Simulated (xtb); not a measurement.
# CH3AlBNO (SMILES [H]/N=[C]1/B[O][AlH]1): GFN2-xTB

We compute a structure relaxation of CH3AlBNO. 

The results are computed with xtb 6.7.1.

2 further runs of the same task are left out: 2 set aside as unsound or not needed.

### 1 The system as given

The species is CH3AlBNO (8 atoms), meant as a singlet with charge 0. SMILES: `[H]/N=[C]1/B[O][AlH]1`. The shape comes from a force field and isn't a relaxed structure. The run starts from this shape.

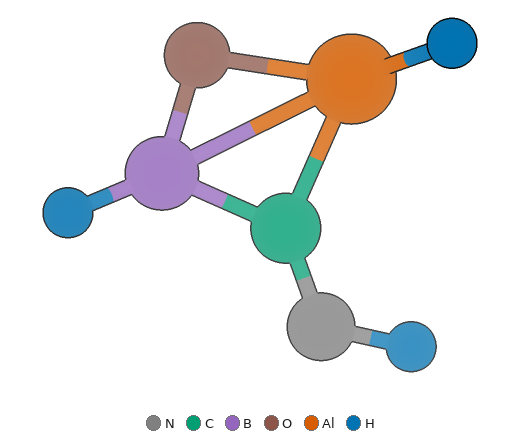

The structure, seen from a chosen angle (nitrogen grey, carbon teal, boron purple, oxygen brown, aluminium orange, hydrogen blue).

### 2 A geometry optimisation at GFN2-xTB

Contents of mol.xyz:

```xyz
8

N     -0.58140000     1.65090000     0.01590000
C     -0.13580000     0.52380000    -0.15940000
B      1.27420000    -0.03570000    -0.62400000
O      0.92320000    -1.43460000    -0.61910000
Al    -0.72200000    -1.26820000     0.17700000
H     -1.58900000     1.82420000     0.36110000
H      2.39710000     0.47470000    -0.67090000
H     -1.47410000    -1.79220000     1.46350000
```

Launch:

```sh
$ xtb mol.xyz --gfn 2 --json --opt -u 0 | tee run.log
```

What it wrote:

```text
* xtb version 6.7.1
[...]
          :  # basis functions                  29          :
[...]
          :  # electrons                        24          :
[...]
          :  Hamiltonian                  GFN2-xTB          :
[...]
          :  net charge                          0          :
          :  unpaired electrons                  0          :
[...]
   *** convergence criteria satisfied after 15 iterations ***
[...]
   *** GEOMETRY OPTIMIZATION CONVERGED AFTER 15 ITERATIONS ***
[...]
   *** convergence criteria satisfied after 3 iterations ***
[...]
         ::                     SUMMARY                     ::
         :::::::::::::::::::::::::::::::::::::::::::::::::::::
         :: total energy             -12.955678170796 Eh    ::
         :: gradient norm              0.000812516311 Eh/a0 ::
         :: HOMO-LUMO gap              1.392277540629 eV    ::
         ::.................................................::
         :: SCC energy               -13.077187242869 Eh    ::
         :: -> isotropic ES            0.065014057813 Eh    ::
         :: -> anisotropic ES          0.007031337002 Eh    ::
         :: -> anisotropic XC          0.005146534713 Eh    ::
         :: -> dispersion             -0.004076527751 Eh    ::
         :: repulsion energy           0.121509072073 Eh    ::
         :: add. restraining           0.000000000000 Eh    ::
         :: total charge               0.000000000000 e     ::
         :::::::::::::::::::::::::::::::::::::::::::::::::::::
[...]
        12        2.0000           -0.3418175              -9.3013 (HOMO)
        13                         -0.2906523              -7.9091 (LUMO)
[...]
     #   Z          covCN         q      C6AA      α(0)
     1   7 N        1.771    -0.244    27.178     7.720
     2   6 C        2.624    -0.061    29.502     8.884
     3   5 B        3.335     0.337    16.375     6.748
     4   8 O        1.521    -0.385    20.663     6.131
     5  13 Al       3.154     0.410    92.450    19.593
     6   1 H        0.860     0.152     1.391     1.847
     7   1 H        0.940    -0.047     4.026     3.137
     8   1 H        0.881    -0.162     8.340     4.521
[...]
molecular dipole:
                 x           y           z       tot (Debye)
 q only:       -0.308       0.301       0.090
   full:       -0.575      -0.096       0.270       1.632
molecular quadrupole (traceless):
[...]
          | TOTAL ENERGY              -12.955678170796 Eh   |
          | GRADIENT NORM               0.000812516311 Eh/α |
          | HOMO-LUMO GAP               1.392277540629 eV   |
           -------------------------------------------------
[...]
```

Standard error:

```text
normal termination of xtb
```

It took 0.058 s on 1 thread of AMD EPYC 9R45 (Zen 5), shared host.

Step by step:

```tsv
step	energy from the first frame kept (eV)
0	0.0000
1	-0.5764
2	-0.7632
3	-0.8045
4	-0.8549
5	-0.8725
6	-0.8851
7	-0.8916
8	-0.8955
9	-0.8985
10	-0.8996
11	-0.9001
12	-0.9001
13	-0.9004
14	-0.9005
```

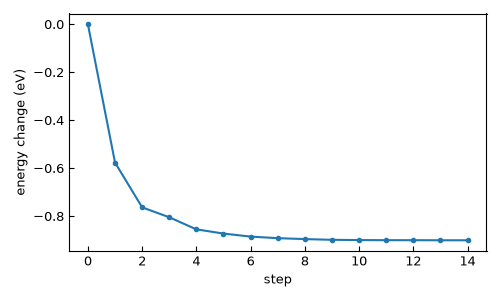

Energy along the run.

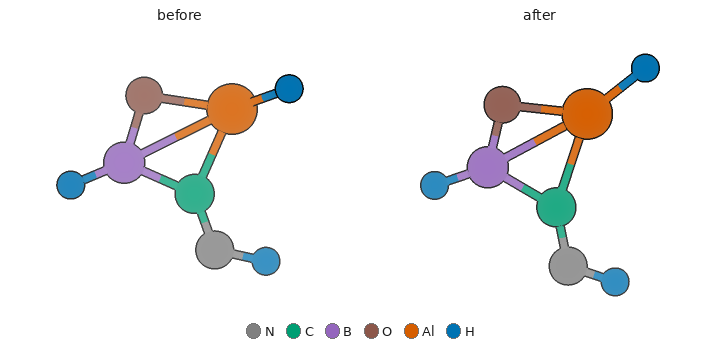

Before and after, at one scale.

After the run. Bond lengths: N1–C2 1.252 Å, C2–B3 1.633 Å, B3–O4 1.344 Å, C2–Al5 2.065 Å, O4–Al5 1.758 Å, N1–H6 1.019 Å, B3–H7 1.166 Å, Al5–H8 1.550 Å. Some angles: N1–C2–B3 131.3°, N1–C2–Al5 150.8°, B3–C2–Al5 77.9°, C2–B3–O4 107.2°, B3–O4–Al5 97.5°, C2–Al5–O4 77.4°, C2–N1–H6 119.3°, C2–B3–H7 130.2°, O4–B3–H7 122.6°, C2–Al5–H8 147.2°.

### 3 Outcome

Level: GFN2-xTB.

```
                      quantity          value
       total energy at the end   -12.95568 Eh
                 dipole moment         1.63 D
                   HOMO energy       -9.30 eV
                   LUMO energy       -7.91 eV
                 HOMO–LUMO gap        1.39 eV
             dispersion energy  -10.70 kJ/mol
mean polarisability (D4 model)     58.6 bohr³
```

**Reading.** At the final geometry: Bond lengths: N1–C2 1.252 Å, C2–B3 1.633 Å, B3–O4 1.344 Å, C2–Al5 2.065 Å, O4–Al5 1.758 Å, N1–H6 1.019 Å, B3–H7 1.166 Å, Al5–H8 1.550 Å. Some angles: N1–C2–B3 131.3°, N1–C2–Al5 150.8°, B3–C2–Al5 77.9°, C2–B3–O4 107.2°, B3–O4–Al5 97.5°, C2–Al5–O4 77.4°, C2–N1–H6 119.3°, C2–B3–H7 130.2°, O4–B3–H7 122.6°, C2–Al5–H8 147.2°. The optimisation took 15 steps and changed the energy by -0.900 eV. Mulliken charges run from -0.39 on O4 to +0.41 on Al5.
